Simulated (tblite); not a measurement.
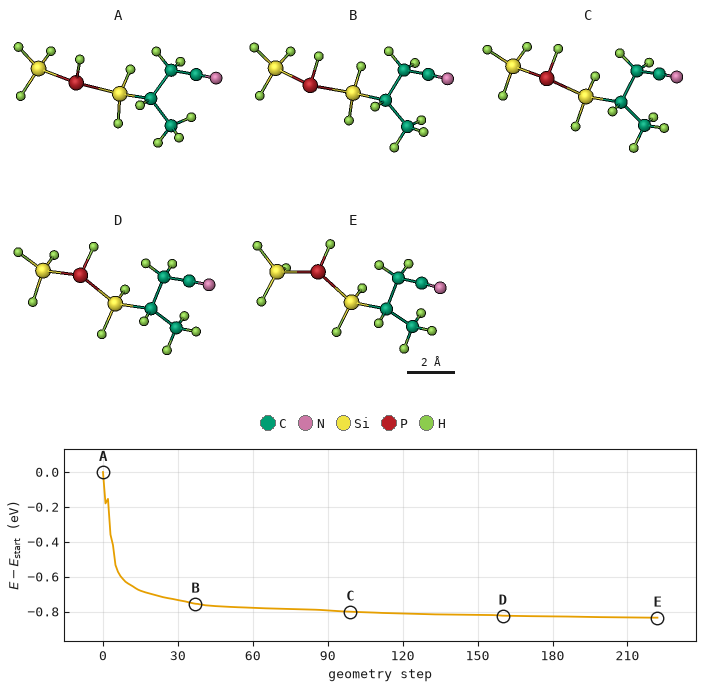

Frames of a relaxation of C$_{4}$H$_{12}$NPSi$_{2}$, marked on the history of the run. Style: ball-and-stick. Shown at a tilt.

All numbers below come from GFN2-xTB geometry optimisation, gas phase in tblite 0.8.0. 

Describe the path.

After 222 geometry steps the energy has fallen by 0.835 eV. An H atom moves most after the best rigid fit: 1.74 Å. Largest moves by element: H 1.74 Å, P 0.76 Å, N 0.66 Å, C 0.58 Å, Si 0.23 Å. Some distances before and after: H–P 1.453 → 1.380 Å, C–C 1.494 → 1.439 Å, P–Si 2.191 → 2.235 Å, C–Si 1.870 → 1.915 Å. Among the angles between lasting bonds that change: Si–P–H 113.3° → 95.6°, Si–P–H 109.4° → 95.5°, Si–P–Si 113.1° → 101.5°. Groups turn about C–Si by about 45°, C–C by about 30°. From step 0 to 37: H atoms move most (0.49 Å), energy −0.755 eV. From step 37 to 99: an H atom moves most (0.61 Å), energy −0.046 eV. From step 99 to 160: an H atom moves most (0.64 Å), energy −0.023 eV. From step 160 to 222: an H atom moves most (0.67 Å), energy −0.011 eV.

Run time: the GFN2-xTB geometry optimisation behind this (20 atoms in its input) took 4.1 s on one thread of Arm Neoverse N1, with a peak memory of 0.18 GiB. The host was shared with other jobs, which can slow a run.
